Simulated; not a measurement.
## Single-point calculation, with input and output: PmSi3

PmSi3 (Pm-3m, 4 atoms in the cell), computed with DFT PBEsol, scalar-relativistic, plane waves, PAW.

The structure was built on a prototype by a generator; it need not be a known phase. The run did not end well. Figures and captions count atoms from 1; the log counts them from 0 in places.

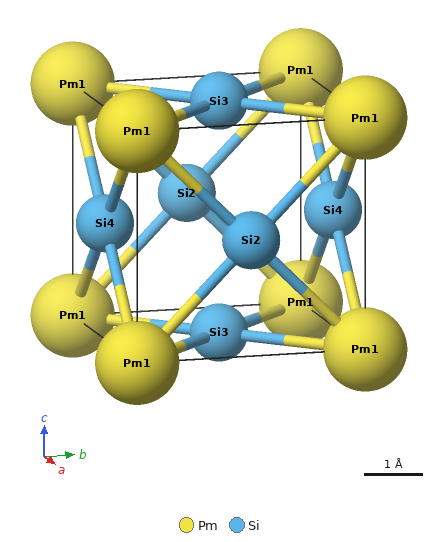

**Figure 1.** The input geometry (ball-and-stick view of the cell of the calculation, seen slightly off an axis; atoms are numbered from 1 in the order of the input). An atom can appear more than once, as a periodic image.

## Input
```yaml
crystal:
  lattice:
    - [4.1524194657, 0.0, 0.0]
    - [0.0, 4.1524194657, 0.0]
    - [0.0, 0.0, 4.1524194657]
  atoms:
    - { symbol: Pm, position: [0.0, 0.0, 0.0], spin: 4.59 }
    - { symbol: Si, position: [0.0, 0.5, 0.5] }
    - { symbol: Si, position: [0.5, 0.5, 0.0] }
    - { symbol: Si, position: [0.5, 0.0, 0.5] }
basis:
  ecutwfc: 600
  ecutrho_ratio: 5
kpoints:
  mp_grid: { grid: [8, 8, 8] }
hamiltonian:
  xc: pbesol
scf:
  occupations: { method: gaussian, width: 0.05 }
  lower_state_search: "off"
output:
  forces: true
  stress: true
  eigenvalues: true
  populations: true
  hubbard: { sites: [{ species: Pm, l: f }] }
magnetization:
  spin_polarized: true
checkpoint:
  read: start.run
  write: ck
  compress: false
  write_wavefunctions: false
  write_every: 100000
```

Machine: 2 threads of Arm Neoverse V2, 24 GiB of memory available, shared host.

Launch command:
```bash
dft run input.yaml --threads 2 --pin off --max-ram 2662MiB --backend cpu --events-out ev --progress --plain --runs-dir out
```

## Log
```
Warning: checkpoint.read: hamiltonian.xc differs: saved pbe, current pbesol; the SCF iterates under this deck's functional from the saved state
checkpoint.read: the saved state is not known to keep all of this run's symmetry; the run is made under 12 of its 48 symmetry operations, on 65 k-points of its mesh in the place of 35
Pm: projections on atomic orbitals take those of the free atom [Kr 4d10] 4f5 5s2 5p6 5d0 6s2, of charge +0.00 (hamiltonian.pseudopotentials.projection_atoms); the dataset's partial waves leave at most 2.4e-5 of an orbital's norm unspanned inside its sphere
band count auto-derived: 22, from the close of a first SCF at 20 (N_el = 27.0; filled up to band 14; 20 by the electrons, moments and atoms)
Engine: dft, aarch64-unknown-linux-gnu
Pseudopotentials: kind: paw
Pseudopotential: Pm, paw, valence charge 15, recommended cutoff 590 eV (normal), Pm.paw
Pseudopotential: Si, paw, valence charge 4, recommended cutoff 420 eV (normal), Si.paw
Functional definition: PBEsol
  exchange = pbesol_x
  correlation = pbesol_c
Crystal: 4 atoms, lattice volume = 71.598 Å³
Basis set: ecut = 600 eV, 2373 PW (Γ), exchange–correlation on 80×80×80 points (8 copies of the dense FFT grid, shifted against one another)
Bands: 20, of which v1, the nominal top of the filled ones, is band 14 counted from 1 (13 counted from 0)
Symmetry: 12 space group operations
k-points: 65 of 512
Non-local potential: Pm, projectors of the file, l = 0: 3, l = 1: 3, l = 2: 3, l = 3: 4
Non-local potential: Si, projectors of the file, l = 0: 2, l = 1: 2, l = 2: 2
PAW form: soft (Blöchl's): semilocal exchange-correlation on the pseudo side does not see the compensation charge
PAW frozen core: Pm, as the file was generated: its core relaxes under this functional
PAW frozen core: Si, regenerated for the run's functional, and the local potential with it (the file was generated under x = pbe(κ = 0.804, μ = 0.2195149727645171), c = pbe(β = 0.06672455060314922))
PAW one-centre angular grid: Pm, 590 points (default); XC on 64 Gauss nodes
PAW one-centre angular grid: Si, 110 points (default); XC on 64 Gauss nodes
Initial density: read from a saved state, or passed on in memory by an earlier SCF of this step, an earlier step, the calling program or the single point that the run made first
Starting moments: Σ|m| = 4.59 μB on 1 of 4 sites; this step starts from the density that it was given
Initial wavefunctions: pseudopotential atomic-orbital guess
Cores: held in this SCF; they relax later in the solve
Functional: x = pbesol(κ = 0.804, μ = 0.12345679012345678), c = pbesol(β = 0.046)
iter 1 solved again at ethr=8.40e-5 eV; its pass at ethr=3.10e-3 eV (dr2=2.27e-2 eV) is discarded
SCF iter   1: F=—  HF=-9541.963278 eV  |F-HF|=—  |Δ(HF+E_count)|=         —  Δρ=1.25e-2 (↑1.25e-2 ↓8.27e-4)  dr2=2.91e-2  dr2_m=2.52e-2  M=4.286 μB ∫|m|=4.420 μB  β_m=0.30  ethr=8.40e-5  ⟨swp⟩=1.2  Hψ=16399  notcnv=0
eigensolver tolerance schedule calibrated: the retry pair's looser diagonalisation under-reported the residual by θ = 0.22 (0.14/decade); ethr = c·dr2/N_el runs at the constant in force after the calibration composes with the one it found (an armed cap, an earlier calibration), c = 5.0e-2
preconditioner: auto → Kerker (q_TF=auto, 2.319 Å⁻¹)  [metal: Δε(μ)=0.003 eV  Ē_g=8.883 eV  σ=0.050 eV  W_gap=0.04  n_scr=18 (ndim 8)  ℏωp=21.9 eV  f_vac=0.000  D(μ)=6.05/eV (n_scr^D=80)]
spin=Collinear: Kerker preconditioning applied to the charge; magnetization (m = ρ↑ − ρ↓) channel mixes plain (no charge-response kernel on spin).
SCF iter   2: F=—  HF=-9541.974157 eV  |F-HF|=—  |Δ(HF+E_count)|=   1.09e-2  Δρ=2.33e-2 (↑2.33e-2 ↓2.16e-3)  dr2=3.00e-1  dr2_m=9.26e-2  M=4.546 μB ∫|m|=4.627 μB  β_m=0.14  ethr=5.44e-5  ⟨swp⟩=2.8  Hψ=4461  notcnv=0  recentre
SCF iter   3: F=—  HF=-9541.964495 eV  |F-HF|=—  |Δ(HF+E_count)|=   9.66e-3  Δρ=1.13e-2 (↑1.13e-2 ↓7.17e-4)  dr2=2.76e-2  dr2_m=2.06e-2  M=4.291 μB ∫|m|=4.422 μB  β_m=0.02  ethr=5.44e-5  ⟨swp⟩=2.8  Hψ=4578  notcnv=0
SCF iter   4: F=—  HF=-9541.964201 eV  |F-HF|=—  |Δ(HF+E_count)|=   2.94e-4  Δρ=9.01e-3 (↑9.01e-3 ↓7.67e-4)  dr2=5.21e-3  dr2_m=1.33e-2  M=4.349 μB ∫|m|=4.467 μB  β_m=0.05  ethr=5.16e-5  ⟨swp⟩=1.8  Hψ=3676  notcnv=0  defer=6
SCF iter   5: F=—  HF=-9541.966339 eV  |F-HF|=—  |Δ(HF+E_count)|=   2.14e-3  Δρ=9.71e-3 (↑9.71e-3 ↓5.81e-4)  dr2=2.33e-2  dr2_m=1.54e-2  M=4.301 μB ∫|m|=4.429 μB  β_m=0.09  ethr=9.74e-6  ⟨swp⟩=2.0  Hψ=3279  notcnv=0  defer=8
SCF iter   6: F=—  HF=-9541.968090 eV  |F-HF|=—  |Δ(HF+E_count)|=   1.75e-3  Δρ=5.16e-3 (↑5.16e-3 ↓2.44e-4)  dr2=7.79e-3  dr2_m=4.36e-3  M=4.337 μB ∫|m|=4.455 μB  β_m=0.18  ethr=9.74e-6  ⟨swp⟩=2.1  Hψ=4454  notcnv=0  defer=10
SCF iter   7: F=—  HF=-9541.968907 eV  |F-HF|=—  |Δ(HF+E_count)|=   8.17e-4  Δρ=1.86e-3 (↑1.86e-3 ↓1.45e-4)  dr2=1.44e-4  dr2_m=5.62e-4  M=4.382 μB ∫|m|=4.490 μB  β_m=0.59  ethr=9.74e-6  ⟨swp⟩=2.8  Hψ=4628  notcnv=0  defer=11
SCF iter   8: F=—  HF=-9541.969039 eV  |F-HF|=—  |Δ(HF+E_count)|=   1.32e-4  Δρ=2.06e-3 (↑2.06e-3 ↓1.35e-4)  dr2=5.61e-4  dr2_m=7.09e-4  M=4.374 μB ∫|m|=4.484 μB  β_m=0.59  ethr=2.69e-7  ⟨swp⟩=2.1  Hψ=3301  notcnv=0  defer=16
SCF iter   9: F=—  HF=-9541.969309 eV  |F-HF|=—  |Δ(HF+E_count)|=   2.71e-4  Δρ=1.83e-3 (↑1.83e-3 ↓1.35e-4)  dr2=7.54e-4  dr2_m=5.45e-4  M=4.389 μB ∫|m|=4.497 μB  β_m=0.66  ethr=2.69e-7  ⟨swp⟩=2.0  Hψ=4369  notcnv=0  defer=16
SCF iter  10: F=—  HF=-9541.969714 eV  |F-HF|=—  |Δ(HF+E_count)|=   4.05e-4  Δρ=1.71e-3 (↑1.71e-3 ↓1.49e-4)  dr2=9.17e-4  dr2_m=4.85e-4  M=4.390 μB ∫|m|=4.499 μB  β_m=0.48  ethr=2.69e-7  ⟨swp⟩=2.1  Hψ=4519  notcnv=0  defer=17
SCF iter  11: F=—  HF=-9541.970084 eV  |F-HF|=—  |Δ(HF+E_count)|=   3.70e-4  Δρ=1.16e-3 (↑1.16e-3 ↓4.79e-5)  dr2=9.13e-5  dr2_m=2.22e-4  M=4.376 μB ∫|m|=4.491 μB  β_m=0.27  ethr=2.69e-7  ⟨swp⟩=2.0  Hψ=4509  notcnv=0  defer=20
SCF iter  12: F=—  HF=-9541.970364 eV  |F-HF|=—  |Δ(HF+E_count)|=   2.80e-4  Δρ=1.30e-3 (↑1.30e-3 ↓6.92e-5)  dr2=1.80e-4  dr2_m=2.78e-4  M=4.374 μB ∫|m|=4.491 μB  β_m=0.92  ethr=1.71e-7  ⟨swp⟩=2.1  Hψ=4347  notcnv=0  defer=20
SCF iter  13: F=—  HF=-9541.970176 eV  |F-HF|=—  |Δ(HF+E_count)|=   1.88e-4  Δρ=1.86e-3 (↑1.86e-3 ↓1.01e-4)  dr2=6.44e-4  dr2_m=5.75e-4  M=4.369 μB ∫|m|=4.485 μB  β_m=0.96  ethr=1.71e-7  ⟨swp⟩=2.3  Hψ=4255  notcnv=0  defer=20  recentre
SCF iter  14: F=—  HF=-9541.970087 eV  |F-HF|=—  |Δ(HF+E_count)|=   8.90e-5  Δρ=1.92e-3 (↑1.92e-3 ↓1.08e-4)  dr2=7.34e-4  dr2_m=6.19e-4  M=4.368 μB ∫|m|=4.484 μB  β_m=0.07  ethr=1.71e-7  ⟨swp⟩=1.4  Hψ=2695  notcnv=0  defer=20
SCF iter  15: F=—  HF=-9541.970300 eV  |F-HF|=—  |Δ(HF+E_count)|=   2.13e-4  Δρ=1.82e-3 (↑1.82e-3 ↓1.02e-4)  dr2=5.92e-4  dr2_m=5.40e-4  M=4.369 μB ∫|m|=4.486 μB  β_m=0.62  ethr=1.71e-7  ⟨swp⟩=2.1  Hψ=4150  notcnv=0  defer=22
SCF iter  16: F=—  HF=-9541.969686 eV  |F-HF|=—  |Δ(HF+E_count)|=   6.14e-4  Δρ=2.60e-3 (↑2.60e-3 ↓1.22e-4)  dr2=9.84e-4  dr2_m=1.12e-3  M=4.367 μB ∫|m|=4.481 μB  β_m=0.16  ethr=1.71e-7  ⟨swp⟩=2.0  Hψ=4773  notcnv=0  defer=22
SCF iter  17: F=—  HF=-9541.969996 eV  |F-HF|=—  |Δ(HF+E_count)|=   3.10e-4  Δρ=2.29e-3 (↑2.29e-3 ↓1.12e-4)  dr2=8.69e-4  dr2_m=8.73e-4  M=4.367 μB ∫|m|=4.482 μB  β_m=0.03  ethr=1.71e-7  ⟨swp⟩=2.0  Hψ=4283  notcnv=0  defer=20
SCF iter  18: F=—  HF=-9541.970419 eV  |F-HF|=—  |Δ(HF+E_count)|=   4.23e-4  Δρ=1.25e-3 (↑1.25e-3 ↓1.32e-4)  dr2=1.50e-4  dr2_m=2.79e-4  M=4.375 μB ∫|m|=4.490 μB  β_m=0.11  ethr=1.71e-7  ⟨swp⟩=2.0  Hψ=4560  notcnv=0  defer=21
SCF iter  19: F=—  HF=-9541.972455 eV  |F-HF|=—  |Δ(HF+E_count)|=   2.04e-3  Δρ=4.71e-3 (↑4.71e-3 ↓2.93e-4)  dr2=4.83e-3  dr2_m=3.69e-3  M=4.339 μB ∫|m|=4.477 μB  β_m=0.29  ethr=1.71e-7  ⟨swp⟩=3.2  Hψ=6042  notcnv=0  defer=56  recentre
SCF iter  20: F=—  HF=-9541.972047 eV  |F-HF|=—  |Δ(HF+E_count)|=   4.08e-4  Δρ=2.92e-3 (↑2.92e-3 ↓1.30e-4)  dr2=8.43e-4  dr2_m=1.40e-3  M=4.361 μB ∫|m|=4.491 μB  β_m=0.46  ethr=1.71e-7  ⟨swp⟩=2.0  Hψ=4590  notcnv=0  defer=72
SCF iter  21: F=—  HF=-9541.971072 eV  |F-HF|=—  |Δ(HF+E_count)|=   9.75e-4  Δρ=1.97e-3 (↑1.97e-3 ↓6.55e-5)  dr2=2.69e-4  dr2_m=6.40e-4  M=4.371 μB ∫|m|=4.493 μB  β_m=0.73  ethr=1.71e-7  ⟨swp⟩=2.0  Hψ=4715  notcnv=0  defer=72
SCF iter  22: F=—  HF=-9541.970956 eV  |F-HF|=—  |Δ(HF+E_count)|=   1.17e-4  Δρ=1.90e-3 (↑1.90e-3 ↓3.37e-5)  dr2=1.86e-4  dr2_m=5.88e-4  M=4.376 μB ∫|m|=4.496 μB  β_m=0.87  ethr=1.71e-7  ⟨swp⟩=1.5  Hψ=2854  notcnv=0  defer=79
SCF iter  23: F=—  HF=-9541.971651 eV  |F-HF|=—  |Δ(HF+E_count)|=   6.95e-4  Δρ=4.05e-3 (↑4.05e-3 ↓2.18e-4)  dr2=3.01e-3  dr2_m=2.73e-3  M=4.350 μB ∫|m|=4.480 μB  β_m=0.30  ethr=1.71e-7  ⟨swp⟩=2.0  Hψ=4616  notcnv=0  defer=79  recentre
SCF iter  24: F=—  HF=-9541.970486 eV  |F-HF|=—  |Δ(HF+E_count)|=   1.17e-3  Δρ=2.57e-3 (↑2.57e-3 ↓1.55e-4)  dr2=1.02e-3  dr2_m=1.12e-3  M=4.365 μB ∫|m|=4.483 μB  β_m=0.26  ethr=1.71e-7  ⟨swp⟩=2.0  Hψ=4960  notcnv=0  defer=69
SCF iter  25: F=—  HF=-9541.970095 eV  |F-HF|=—  |Δ(HF+E_count)|=   3.91e-4  Δρ=1.69e-3 (↑1.69e-3 ↓1.04e-4)  dr2=3.85e-4  dr2_m=4.77e-4  M=4.372 μB ∫|m|=4.486 μB  β_m=0.12  ethr=1.71e-7  ⟨swp⟩=2.0  Hψ=4624  notcnv=0  defer=58
SCF iter  26: F=—  HF=-9541.970656 eV  |F-HF|=—  |Δ(HF+E_count)|=   5.61e-4  Δρ=1.65e-3 (↑1.65e-3 ↓7.49e-5)  dr2=2.54e-4  dr2_m=4.56e-4  M=4.372 μB ∫|m|=4.490 μB  β_m=0.42  ethr=1.71e-7  ⟨swp⟩=2.0  Hψ=4707  notcnv=0  defer=55
SCF iter  27: F=—  HF=-9541.969103 eV  |F-HF|=—  |Δ(HF+E_count)|=   1.55e-3  Δρ=3.58e-3 (↑3.58e-3 ↓2.17e-4)  dr2=2.45e-3  dr2_m=2.16e-3  M=4.359 μB ∫|m|=4.472 μB  β_m=0.08  ethr=1.71e-7  ⟨swp⟩=2.7  Hψ=5374  notcnv=0  defer=71  recentre
SCF iter  28: F=—  HF=-9541.971579 eV  |F-HF|=—  |Δ(HF+E_count)|=   2.48e-3  Δρ=3.43e-3 (↑3.43e-3 ↓2.14e-4)  dr2=2.20e-3  dr2_m=1.97e-3  M=4.354 μB ∫|m|=4.483 μB  β_m=0.24  ethr=1.71e-7  ⟨swp⟩=3.6  Hψ=6570  notcnv=0  defer=79
SCF iter  29: F=—  HF=-9541.973858 eV  |F-HF|=—  |Δ(HF+E_count)|=   2.28e-3  Δρ=1.01e-2 (↑1.01e-2 ↓6.13e-4)  dr2=2.26e-2  dr2_m=1.72e-2  M=4.296 μB ∫|m|=4.452 μB  β_m=0.16  ethr=1.71e-7  ⟨swp⟩=3.2  Hψ=5985  notcnv=0  defer=117  recentre
SCF iter  30: F=—  HF=-9541.971296 eV  |F-HF|=—  |Δ(HF+E_count)|=   2.56e-3  Δρ=2.15e-3 (↑2.15e-3 ↓1.00e-4)  dr2=6.59e-4  dr2_m=7.69e-4  M=4.365 μB ∫|m|=4.489 μB  β_m=0.27  ethr=1.71e-7  ⟨swp⟩=3.5  Hψ=6335  notcnv=0  defer=104
SCF iter  31: F=—  HF=-9541.971475 eV  |F-HF|=—  |Δ(HF+E_count)|=   1.78e-4  Δρ=1.94e-3 (↑1.94e-3 ↓8.57e-5)  dr2=4.13e-4  dr2_m=6.23e-4  M=4.367 μB ∫|m|=4.492 μB  β_m=0.30  ethr=1.71e-7  ⟨swp⟩=1.6  Hψ=3155  notcnv=0  defer=81
SCF iter  32: F=—  HF=-9541.972067 eV  |F-HF|=—  |Δ(HF+E_count)|=   5.93e-4  Δρ=3.48e-3 (↑3.48e-3 ↓2.00e-4)  dr2=2.54e-3  dr2_m=2.03e-3  M=4.350 μB ∫|m|=4.483 μB  ethr=1.71e-7  ⟨swp⟩=3.4  Hψ=10746  notcnv=0
Mixer restart at iter 32: flushing history
iteration 32: the SCF's residuals had fallen too slowly under its mixing. It goes on by minimising its free energy, and can end on another state than longer mixing would; under `scf.algorithm: density_mixing` no SCF does so, but by `scf.convergence.dm_fallback`
SCF iter  33: F=—  HF=-9541.978503 eV  |F-HF|=—  |Δ(HF+E_count)|=   6.44e-3  Δρ=3.27e-3 (↑3.27e-3 ↓3.27e-4)  dr2=1.26e-3  dr2_m=1.63e-3  M=4.347 μB ∫|m|=4.503 μB  ethr=1.71e-7  ⟨swp⟩=3.9  Hψ=21718  notcnv=0
SCF iter  34: F=—  HF=-9541.978461 eV  |F-HF|=—  |Δ(HF+E_count)|=   4.23e-5  Δρ=1.42e-3 (↑1.42e-3 ↓7.56e-5)  dr2=3.93e-4  dr2_m=3.39e-4  M=4.334 μB ∫|m|=4.495 μB  ethr=1.71e-7  ⟨swp⟩=3.0  Hψ=10812  notcnv=0
SCF iter  35: F=—  HF=-9541.978825 eV  |F-HF|=—  |Δ(HF+E_count)|=   3.63e-4  Δρ=2.42e-4 (↑2.42e-4 ↓2.23e-5)  dr2=1.75e-5  dr2_m=9.35e-6  M=4.338 μB ∫|m|=4.502 μB  ethr=1.71e-7  ⟨swp⟩=3.5  Hψ=10908  notcnv=0
SCF iter  36: F=—  HF=-9541.978830 eV  |F-HF|=—  |Δ(HF+E_count)|=   5.30e-6  Δρ=8.38e-5 (↑8.38e-5 ↓7.37e-6)  dr2=2.65e-6  dr2_m=1.20e-6  M=4.337 μB ∫|m|=4.501 μB  ethr=3.27e-8  ⟨swp⟩=2.0  Hψ=7165  notcnv=0
SCF iter  37: F=—  HF=-9541.978830 eV  |F-HF|=—  |Δ(HF+E_count)|=   3.21e-8  Δρ=1.70e-5 (↑1.70e-5 ↓1.32e-6)  dr2=5.80e-8  dr2_m=4.51e-8  M=4.336 μB ∫|m|=4.500 μB  ethr=1.87e-10  ⟨swp⟩=2.3  Hψ=7037  notcnv=0
SCF iter  38: F=-9541.978830 eV  HF=-9541.978830 eV  |F-HF|=4.94e-9  |Δ(HF+E_count)|=   3.39e-8  Δρ=3.54e-6 (↑3.54e-6 ↓6.67e-7)  dr2=5.56e-9  dr2_m=1.79e-9  M=4.336 μB ∫|m|=4.500 μB  ethr=1.08e-10  ⟨swp⟩=1.0  Hψ=7523  notcnv=0
```

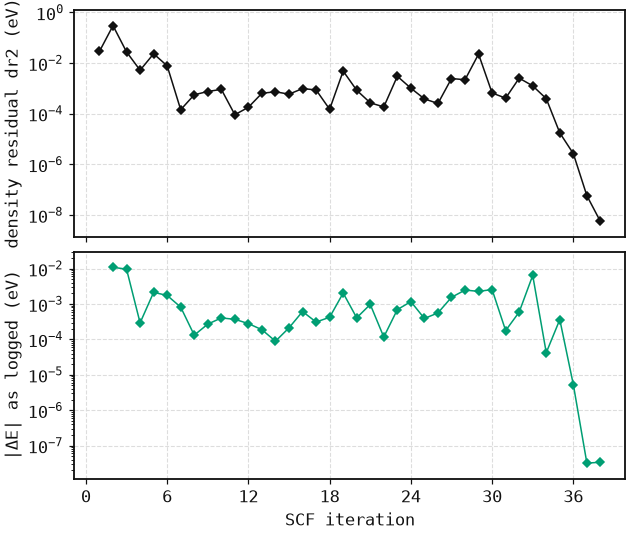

**Figure 2.** Convergence of the self-consistent field: density residual dr2 and size of the energy change against the SCF iteration. The run ended after 38 iterations.

```
Error: SIGTERM received: cancelled by the caller after 38 completed SCF iterations
```

## What the run reported

| quantity | value |
| --- | --- |
| outcome | stopped at the time limit |
| space group (tolerance 0.01 Å) | Pm-3m (221) |
| wall time | 84 s (CPU time 2.7 min) |
| peak memory | 0.99 GiB |

The run was cut off by its time limit, so the output is incomplete.
